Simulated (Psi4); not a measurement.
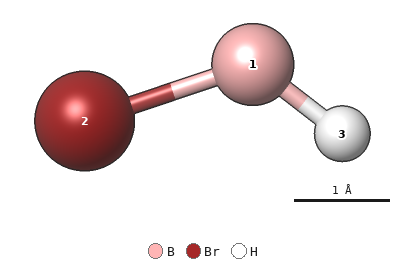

The structure as given in the input (ball-and-stick view, seen on its broad side; atoms are numbered from 1 in the order of the input). Bond lengths as drawn: B–Br 1.87 Å and B–H 1.19 Å.

# BHBr: single-point calculation

- system: BHBr, multiplicity 2
- method: CCSD/6-31G*, UHF (Psi4 1.11)

The geometry comes from this level: PBE0-D4/def2-TZVP.

Input (calc.py):
```python
import psi4

psi4.set_memory('1600 MB')
psi4.set_num_threads(1)
psi4.set_output_file('run.log', False)

mol = psi4.geometry("""
0 2
B     -0.094500    -0.523000    -0.115700
Br     1.181000     0.563200     0.709800
H     -1.097400    -0.105000    -0.607300
symmetry c1
""")

psi4.set_options(dict(basis='6-31G*', reference='uhf', scf_type='pk', num_frozen_docc=10, diis_max_vecs=4))

E, wfn = psi4.energy('ccsd', molecule=mol, return_wfn=True)
print('E =', round(E, 9))
```

Run on 1 thread of Intel Xeon (Sapphire Rapids), 16 GiB of memory available, shared host.

Run as:
```bash
python calc.py
```

The program's output:
```
h
    h
    h

    -----------------------------------------------------------------------

    Memory:     1.5 GiB
    Threads:    1
                ecpint, einsums, f̶o̶r̶t̶e̶, gauxc, gcp, g̶d̶m̶a̶, geometric, g̶p̶u̶_̶d̶f̶c̶c̶,
                i̶n̶t̶e̶g̶r̶a̶t̶o̶r̶x̶x̶, i̶p̶i̶, libefp, m̶d̶i̶, m̶p̶2̶d̶, m̶r̶c̶c̶, ooo,
                o̶p̶e̶n̶f̶e̶r̶m̶i̶o̶n̶p̶s̶i̶4̶, pcmsolver, p̶s̶i̶4̶f̶o̶c̶k̶c̶i̶, p̶s̶i̶x̶a̶s̶,
                p̶y̶e̶i̶n̶s̶u̶m̶s̶, r̶e̶s̶p̶, s̶i̶m̶i̶n̶t̶, s̶n̶s̶m̶p̶2̶,
                v̶2̶r̶d̶m̶_̶c̶a̶s̶s̶c̶f̶

   => Loading Basis Set <=

    Name: 6-31G*
    Role: ORBITAL
    Keyword: BASIS

         ---------------------------------------------------------
                                   SCF
                              UHF Reference
                        1 Threads,   1525 MiB Core
         ---------------------------------------------------------

  ==> Geometry <==

    Molecular point group: c1
    Full point group: Cs

    Geometry (in Angstrom), charge = 0, multiplicity = 2:

       Center              X                  Y                   Z               Mass
    ------------   -----------------  -----------------  -----------------  -----------------
         B           -1.302180123604    -0.952886260742     0.000000000000    11.009305360000
         BR           0.212538433021     0.139729240803    -0.000000000000    78.918337600000
         H           -2.418159023378    -0.532417397139    -0.000000000000     1.007825032230

  Running in c1 symmetry.

  Rotational constants: A =     19.86685  B =      0.43113  C =      0.42198 [cm^-1]
  Rotational constants: A = 595593.16771  B =  12925.05645  C =  12650.52551 [MHz]
  Nuclear repulsion =   58.623728353523035

  Charge       = 0
  Multiplicity = 2
  Electrons    = 41
  Nalpha       = 21
  Nbeta        = 20

  ==> Algorithm <==

  SCF Algorithm Type is PK.
  DIIS enabled.
  MOM disabled.
  Fractional occupation disabled.
  Guess Type is SAD.
  Energy threshold   = 1.00e-08
  Density threshold  = 1.00e-08
  Integral threshold = 1.00e-12

  ==> Primary Basis <==

  Basis Set: 6-31G*
    Blend: 6-31G*
    Number of shells: 20
    Number of basis functions: 52
    Number of Cartesian functions: 52
    Spherical Harmonics?: false
    Max angular momentum: 2

  ==> Integral Setup <==

  Using in-core PK algorithm.
   Calculation information:
      Number of atoms:                   3
      Number of AO shells:              20
      Number of primitives:             62
      Number of atomic orbitals:        52
      Number of basis functions:        52

      Integral cutoff                 1.00e-12
      Number of threads:                 1

  Performing in-core PK
  Using 1900262 doubles for integral storage.
  We computed 21742 shell quartets total.
  Whereas there are 22155 unique shell quartets.

  ==> DiskJK: Disk-Based J/K Matrices <==

    J tasked:                  Yes
    K tasked:                  Yes
    wK tasked:                  No
    Memory [MiB]:             1144
    Schwarz Cutoff:          1E-12

  Minimum eigenvalue in the overlap matrix is 7.2383407906E-04.
  Reciprocal condition number of the overlap matrix is 1.2874967326E-04.
    Using symmetric orthogonalization.

  ==> Pre-Iterations <==

  SCF Guess: Superposition of Atomic Densities via on-the-fly atomic UHF (no occupation information).

   -------------------------
    Irrep   Nso     Nmo
   -------------------------
     A         52      52
   -------------------------
    Total      52      52
   -------------------------

  ==> Iterations <==

                        Total Energy        Delta E     RMS |[F,P]|

   @UHF iter SAD: -2595.16596700134005   -2.59517e+03   0.00000e+00
   @UHF iter   1: -2597.12235299590247   -1.95639e+00   2.40745e-02 DIIS/ADIIS
   @UHF iter   2: -2597.26716068766336   -1.44808e-01   1.34882e-02 DIIS/ADIIS
   @UHF iter   3: -2597.32814824268098   -6.09876e-02   9.68716e-04 DIIS/ADIIS
   @UHF iter   4: -2597.32916803550916   -1.01979e-03   1.50528e-04 DIIS/ADIIS
   @UHF iter   5: -2597.32928643600553   -1.18400e-04   6.59952e-05 DIIS
   @UHF iter   6: -2597.32930923044478   -2.27944e-05   2.68832e-05 DIIS
   @UHF iter   7: -2597.32931349200408   -4.26156e-06   1.21933e-05 DIIS
   @UHF iter   8: -2597.32931445393206   -9.61928e-07   3.86502e-06 DIIS
   @UHF iter   9: -2597.32931452451021   -7.05782e-08   2.06742e-06 DIIS
   @UHF iter  10: -2597.32931454616937   -2.16592e-08   8.73927e-07 DIIS
   @UHF iter  11: -2597.32931455015614   -3.98677e-09   2.56544e-07 DIIS
   @UHF iter  12: -2597.32931455041398   -2.57842e-10   1.10982e-07 DIIS
   @UHF iter  13: -2597.32931455046810   -5.41149e-11   4.30327e-08 DIIS
   @UHF iter  14: -2597.32931455047856   -1.04592e-11   1.71013e-08 DIIS
   @UHF iter  15: -2597.32931455047901   -4.54747e-13   9.77804e-09 DIIS
  Energy and wave function converged.

  ==> Post-Iterations <==

   @Spin Contamination Metric:   4.062517619E-03
   @S^2 Expected:                7.500000000E-01
   @S^2 Observed:                7.540625176E-01
   @S   Expected:                5.000000000E-01
   @S   Observed:                5.000000000E-01

    Orbital Energies [Eh]
    ---------------------

    Alpha Occupied:

       1A   -490.045607     2A    -65.208990     3A    -58.569998
       4A    -58.569104     5A    -58.569016     6A     -9.867007
       7A     -7.690759     8A     -7.478234     9A     -7.472973
      10A     -7.472127    11A     -3.197603    12A     -3.195639
      13A     -3.194244    14A     -3.189270    15A     -3.189171
      16A     -1.047751    17A     -0.688338    18A     -0.541161
      19A     -0.468640    20A     -0.448468    21A     -0.345838

    Alpha Virtual:

      22A      0.062734    23A      0.207158    24A      0.301495
      25A      0.331415    26A      0.466520    27A      0.478401
      28A      0.481145    29A      0.548905    30A      0.582295
      31A      0.637815    32A      0.781026    33A      0.798943
      34A      0.800146    35A      0.801273    36A      0.885928
      37A      1.140219    38A      1.153968    39A      1.454216
      40A      1.530305    41A      1.636176    42A      1.935975
      43A      1.978168    44A      2.107354    45A      3.698981
      46A      5.296745    47A      5.297534    48A      5.360095
      49A      5.380014    50A      5.538329    51A      6.778718
      52A     92.345566

    Beta Occupied:

       1A   -490.045367     2A    -65.208782     3A    -58.569625
       4A    -58.569229     5A    -58.568396     6A     -9.866452
       7A     -7.669658     8A     -7.477597     9A     -7.473327
      10A     -7.470542    11A     -3.197343    12A     -3.195561
      13A     -3.193316    14A     -3.188925    15A     -3.188737
      16A     -1.039270    17A     -0.644602    18A     -0.518746
      19A     -0.448814    20A     -0.433394

    Beta Virtual:

      21A      0.099220    22A      0.104011    23A      0.222308
      24A      0.328059    25A      0.338090    26A      0.478733
      27A      0.480332    28A      0.490950    29A      0.561450
      30A      0.655524    31A      0.680416    32A      0.800275
      33A      0.803491    34A      0.805415    35A      0.808386
      36A      0.908162    37A      1.161298    38A      1.174245
      39A      1.514525    40A      1.600873    41A      1.662796
      42A      1.955823    43A      2.012857    44A      2.118658
      45A      3.728994    46A      5.297581    47A      5.298315
      48A      5.360393    49A      5.381960    50A      5.539203
      51A      6.779633    52A     92.345926

    Final Occupation by Irrep:
              A
    DOCC [    20 ]
    SOCC [     1 ]
    NA   [    21 ]
    NB   [    20 ]

  @UHF Final Energy: -2597.32931455047901

   => Energetics <=

    Nuclear Repulsion Energy =             58.6237283535230347
    One-Electron Energy =               -3731.4884673795422714
    Two-Electron Energy =                1075.5354244755403670
    Total Energy =                      -2597.3293145504790118

  UHF NO Occupations:
  HONO-2 :   19  A 1.9994607
  HONO-1 :   20  A 1.9990644
  HONO-0 :   21  A 1.0000000
  LUNO+0 :   22  A 0.0009356
  LUNO+1 :   23  A 0.0005393
  LUNO+2 :   24  A 0.0004269
  LUNO+3 :   25  A 0.0001073

Computation Completed

Properties will be evaluated at   0.000000,   0.000000,   0.000000 [a0]

Properties computed using the SCF density matrix

 Multipole Moments:

 ------------------------------------------------------------------------------------
     Multipole            Electronic (a.u.)      Nuclear  (a.u.)        Total (a.u.)
 ------------------------------------------------------------------------------------

 L = 1.  Multiply by 2.5417464519 to convert [e a0] to [Debye]
 Dipole X            :          2.5292466           -2.8160972           -0.2868506
 Dipole Y            :          0.7040816           -0.7678435           -0.0637619
 Dipole Z            :         -0.0000000           -0.0000000           -0.0000000
 Magnitude           :                                                    0.2938518

 ------------------------------------------------------------------------------------

	total time  =          2 seconds =       0.03 minutes
 MINTS: Wrapper to libmints.

   Calculation information:
      Number of threads:                 1
      Number of atoms:                   3
      Number of AO shells:              20
      Number of SO shells:              20
      Number of primitives:             62
      Number of atomic orbitals:        52
      Number of basis functions:        52

      Number of irreps:                  1
      Integral cutoff                 1.00e-12
      Number of functions per irrep: [  52 ]

 OEINTS: Overlap, kinetic, potential, dipole, and quadrupole integrals
         stored in file 35.

      Computing two-electron integrals...done
      Computed 418742 non-zero two-electron integrals.
        Stored in file 33.

	Wfn Parameters:
	--------------------
	Wavefunction         = CCSD
	Number of irreps     = 1
	Number of MOs        = 52
	Number of active MOs = 42
	AO-Basis             = NONE
	Semicanonical        = false
	Reference            = UHF
	Print Level          = 1

	IRREP	# MOs	# FZDC	# DOCC	# SOCC	# VIRT	# FZVR
	-----	-----	------	------	------	------	------
	 A	   52	    10	    10	    1	    31	    0
	Transforming integrals...
	IWL integrals will be deleted.
	(OO|OO)...
	Presorting SO-basis two-electron integrals.
	Sorting File: SO Ints (nn|nn) nbuckets = 1
	Constructing frozen core operators
	Starting AA/AB first half-transformation.
	Sorting AA/AB half-transformed integrals.
	Starting BB first half-transformation.
	Sorting BB half-transformed integrals.
	First half integral transformation complete.
	Starting AA second half-transformation.
	Starting AB second half-transformation.
	Starting BB second half-transformation.
	Two-electron integral transformation complete.
	(OO|OV)...
	Starting AA second half-transformation.
	Starting AB second half-transformation.
	Starting BB second half-transformation.
	Two-electron integral transformation complete.
	(OO|VV)...
	Starting AA second half-transformation.
	Starting AB second half-transformation.
	Starting BB second half-transformation.
	Two-electron integral transformation complete.
	(OV|OO)...
	Starting AA/AB first half-transformation.
	Sorting AA/AB half-transformed integrals.
	Starting BB first half-transformation.
	Sorting BB half-transformed integrals.
	First half integral transformation complete.
	Starting AA second half-transformation.
	Starting AB second half-transformation.
	Starting BB second half-transformation.
	Two-electron integral transformation complete.
	(OV|OV)...
	Starting AA second half-transformation.
	Starting AB second half-transformation.
	Starting BB second half-transformation.
	Two-electron integral transformation complete.
	(OV|VV)...
	Starting AA second half-transformation.
	Starting AB second half-transformation.
	Starting BB second half-transformation.
	Two-electron integral transformation complete.
	(VV|OO)...
	Starting AA/AB first half-transformation.
	Sorting AA/AB half-transformed integrals.
	Starting BB first half-transformation.
	Sorting BB half-transformed integrals.
	First half integral transformation complete.
	Starting AA second half-transformation.
	Starting AB second half-transformation.
	Starting BB second half-transformation.
	Two-electron integral transformation complete.
	(VV|OV)...
	Starting AA second half-transformation.
	Starting AB second half-transformation.
	Starting BB second half-transformation.
	Two-electron integral transformation complete.
	(VV|VV)...
	Starting AA second half-transformation.
	Starting AB second half-transformation.
	Starting BB second half-transformation.
	Two-electron integral transformation complete.
	Frozen core energy     =  -2478.38868155530417

	Size of irrep 0 of <AB|CD> integrals:      0.216 (MW) /      1.730 (MB)
	Total:                                     0.216 (MW) /      1.730 (MB)

	Size of irrep 0 of <ab|cd> integrals:      0.246 (MW) /      1.968 (MB)
	Total:                                     0.246 (MW) /      1.968 (MB)

	Size of irrep 0 of <Ab|Cd> integrals:      0.984 (MW) /      7.873 (MB)
	Total:                                     0.984 (MW) /      7.873 (MB)

	Size of irrep 0 of <IA|BC> integrals:      0.328 (MW) /      2.622 (MB)
	Total:                                     0.328 (MW) /      2.622 (MB)

	Size of irrep 0 of <ia|bc> integrals:      0.328 (MW) /      2.621 (MB)
	Total:                                     0.328 (MW) /      2.621 (MB)

	Size of irrep 0 of <Ia|Bc> integrals:      0.349 (MW) /      2.793 (MB)
	Total:                                     0.349 (MW) /      2.793 (MB)

	Size of irrep 0 of <iA|bC> integrals:      0.308 (MW) /      2.460 (MB)
	Total:                                     0.308 (MW) /      2.460 (MB)

	Size of irrep 0 of tIjAb amplitudes:       0.109 (MW) /      0.873 (MB)
	Total:                                     0.109 (MW) /      0.873 (MB)

	Nuclear Rep. energy          =     58.62372835352303
	SCF energy                   =  -2597.32931455047901
	One-electron energy          =   -316.57389259646129
	Two-electron (AA) energy     =     32.77418614804154
	Two-electron (BB) energy     =     30.14416018200070
	Two-electron (AB) energy     =     76.09118491772186
	Two-electron energy          =    139.00953124776410
	Reference energy             =  -2597.32931455047810

	total time  =          1 seconds =       0.02 minutes
            **************************
            *                        *
            *        CCENERGY        *
            *                        *
            **************************

    Nuclear Rep. energy (wfn)     =   58.623728353523035
    SCF energy          (wfn)     = -2597.329314550479012
    Reference energy    (file100) = -2597.329314550478102

    Input parameters:
    -----------------
    Wave function   =     CCSD
    Reference wfn   =     UHF
    Brueckner       =     No
    Memory (Mbytes) =     1600.0
    Maxiter         =     50
    R_Convergence   =     1.0e-07
    E_Convergence   =     1.0e-06
    Restart         =     Yes
    DIIS            =     Yes
    AO Basis        =     NONE
    ABCD            =     NEW
    Cache Level     =     2
    Cache Type      =     LRU
    Print Level     =     1
    Num. of threads =     1
    # Amps to Print =     10
    Print MP2 Amps? =     No
    Analyze T2 Amps =     No
    Print Pair Ener =     No
    Local CC        =     No
    SCS-MP2         =     False
    SCSN-MP2        =     False
    SCS-CCSD        =     False

MP2 correlation energy -0.3172763176746067
                Solving CC Amplitude Equations
                ------------------------------
  Iter             Energy              RMS        T1Diag      D1Diag    New D1Diag    D2Diag
  ----     ---------------------    ---------   ----------  ----------  ----------   --------
     0        -0.317276317674607    0.000e+00    0.000000    0.000000    0.000000    0.000000
     1        -0.317978987359647    6.492e-02    0.010955    0.000000    0.000000    0.000000
     2        -0.325968046348188    2.156e-02    0.013062    0.000000    0.000000    0.000000
     3        -0.327364291455085    1.350e-02    0.016365    0.000000    0.000000    0.000000
     4        -0.326958842633145    4.833e-03    0.017792    0.000000    0.000000    0.000000
     5        -0.327099919438460    1.770e-03    0.018311    0.000000    0.000000    0.000000
     6        -0.327081626611513    6.208e-04    0.018385    0.000000    0.000000    0.000000
     7        -0.327078111736111    2.553e-04    0.018396    0.000000    0.000000    0.000000
     8        -0.327082972610953    8.332e-05    0.018394    0.000000    0.000000    0.000000
     9        -0.327081637135309    2.641e-05    0.018392    0.000000    0.000000    0.000000
    10        -0.327082434968433    1.060e-05    0.018391    0.000000    0.000000    0.000000
    11        -0.327082479917983    4.086e-06    0.018391    0.000000    0.000000    0.000000
    12        -0.327082548386743    1.604e-06    0.018391    0.000000    0.000000    0.000000
    13        -0.327082541467272    5.973e-07    0.018391    0.000000    0.000000    0.000000
    14        -0.327082531867481    2.367e-07    0.018391    0.000000    0.000000    0.000000
    15        -0.327082531271961    1.036e-07    0.018391    0.000000    0.000000    0.000000
    16        -0.327082531497236    4.349e-08    0.018391    0.000000    0.000000    0.000000

    Iterations converged.

    Largest TIA Amplitudes:
              9   0         0.0429914186
              9   9         0.0115821923
              6   3        -0.0059598544
             10   1         0.0059030811
              7   2        -0.0055879256
              6  16         0.0055065891
              8   1         0.0053795543
              6   1         0.0050448805
              8  16        -0.0047017815
              7  15        -0.0046677873

    Largest Tia Amplitudes:
              8   0         0.0408183419
              9   1         0.0406258203
              6   1         0.0170306684
              8   9         0.0117607629
              9  10         0.0112089049
              6   2         0.0090321229
              6   4         0.0070974607
              6  16         0.0070435184
              7  17        -0.0068889448
              7  16         0.0064980899

    Largest TIJAB Amplitudes:
      9   8  13  11         0.0207587208
      9   7   1   0         0.0177894974
      9   8   1   0        -0.0166644066
      9   8  12  11        -0.0156655453
     10   9  12  11        -0.0151953239
     10   7   8   7        -0.0135044004
     10   9   8   0        -0.0126577227
      9   6   3   0         0.0119360775
      9   7   7   0         0.0117837666
      9   8   6   5         0.0116538841

    Largest Tijab Amplitudes:
      9   8  12  11         0.0220149768
      9   8  13  12         0.0212184366
      8   7   2   0         0.0191628731
      9   7   2   1         0.0169718033
      9   8   1   0        -0.0136515656
      8   7   8   0         0.0120075371
      9   7   7   6        -0.0114444078
      8   7  14   4        -0.0114077358
      8   7  14  13        -0.0111079368
      9   8   6   5        -0.0109520326

    Largest TIjAb Amplitudes:
      6   6   0   0        -0.0426947680
      9   8   0   0        -0.0384672585
      9   8   5   5        -0.0309689377
     10   6   0   0        -0.0267666397
      7   7   1   2        -0.0265056711
      9   8  12  12         0.0239363729
      6   6   1   2        -0.0235285324
      9   8  11  13        -0.0234908234
      8   9  11  11         0.0227746304
      8   9  13  12        -0.0227093560

    SCF energy       (wfn)                    = -2597.329314550479012
    Reference energy (file100)                = -2597.329314550478102

    Opposite-spin MP2 correlation energy      =   -0.219170580984900
    Same-spin MP2 correlation energy          =   -0.098105736689707
    Singles MP2 correlation energy            =   -0.000000000000000
    MP2 correlation energy                    =   -0.317276317674607
      * MP2 total energy                      = -2597.646590868152543

    Opposite-spin CCSD correlation energy     =   -0.235488687588059
    Same-spin CCSD correlation energy         =   -0.091593843909178
    Singles CCSD correlation energy           =    0.000000000000001
    CCSD correlation energy                   =   -0.327082531497236
      * CCSD total energy                     = -2597.656397081975229
```

Standard output:
```
E = -2597.656397082
```

Results in brief:

- outcome: converged
- total energy: −2597.656397 hartree
- SCF energy: −2597.329315 hartree
- MP2 energy: −2597.646591 hartree
- CCSD energy: −2597.656397 hartree
- correlation energy: −0.327083 hartree
- basis functions: 52
- T1 diagnostic: 0.018
- ⟨S²⟩: 0.754
- wall time: 14 s
- peak memory: 0.22 GiB
